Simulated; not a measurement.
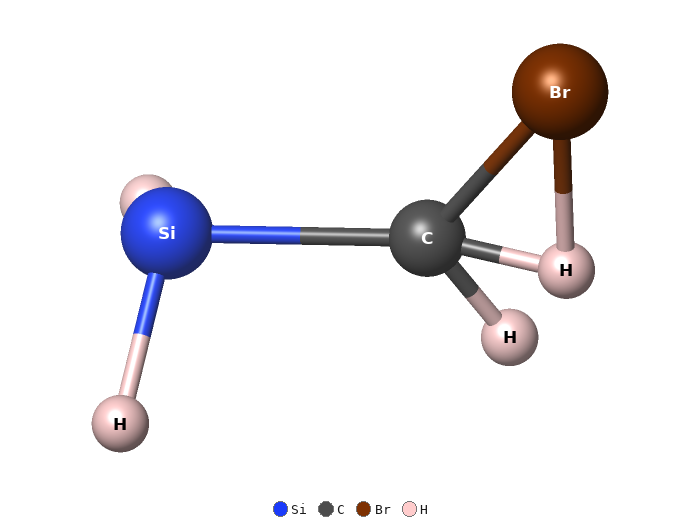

The picture shows the input geometry.

Input file:

```yaml
crystal:
  periodic: [false, false, false]
  atoms:
    - {symbol: Si, position_ang: [-0.699706, 0.538319, -0.197067]}
    - {symbol: C, position_ang: [0.769221, -0.636598, 0.127262]}
    - {symbol: Br, position_ang: [1.687212, -0.759053, 1.629921]}
    - {symbol: H, position_ang: [-1.754295, -0.435279, -0.573795]}
    - {symbol: H, position_ang: [-0.188276, 1.295504, -1.366695]}
    - {symbol: H, position_ang: [1.419099, -1.459003, 0.285085]}
    - {symbol: H, position_ang: [1.124362, -1.320193, -0.648577]}
basis:
  gaussian: {orbitals: def2-SVP}
total_charge: 1
hamiltonian: {xc: pbe, dispersion: d4}
relax: {f_tol: 0.03, max_steps: 250}
```

Command:

```sh
dft run in.yaml --threads 2 --pin off --events-out ev --progress --plain --max-ram 4352MiB
```

Output (its end):

```
931 factors; their error is unknown
mean field -78989.84935544 eV, -2902.8234225695 hartree, gradient 2.5e-5 eV, S^2 0.000000; 1 other end points of the search recorded, 0 dependent functions left out
the calculation of the forces begins
reference -78989.84938479 eV, -2902.8234236481 hartree; 29, 29 occupied and 55, 55 virtual orbitals, 931 factors
Total energy: -78989.97505344 eV, -2902.8280418860 hartree
Atom 0 at    -0.371864     0.194209    -0.384950 Å, force    -0.026191     0.025572    -0.000257 eV/Å
Atom 1 at     0.912557    -1.132282    -0.162759 Å, force     0.017837    -0.011814     0.003450 eV/Å
Atom 2 at     1.114288     0.094389     1.465156 Å, force     0.002457    -0.001003    -0.008040 eV/Å
Atom 3 at    -1.756876    -0.075435     0.085169 Å, force     0.005342    -0.000697    -0.001916 eV/Å
Atom 4 at    -0.031968     1.375635    -1.222504 Å, force     0.000192    -0.010349     0.004414 eV/Å
Atom 5 at     0.631268    -2.135304     0.206862 Å, force    -0.004800    -0.001975    -0.003542 eV/Å
Atom 6 at     1.860211    -1.097514    -0.730841 Å, force     0.005164     0.000265     0.005891 eV/Å
Dipole moment:    -0.390612    -0.155250    -0.688352 e Å
```

Cost: the calculation behind this (7 atoms in its input) needed 25 s (wall time) on 2 threads of Arm Neoverse V2. The host was shared, and the program was a development build.
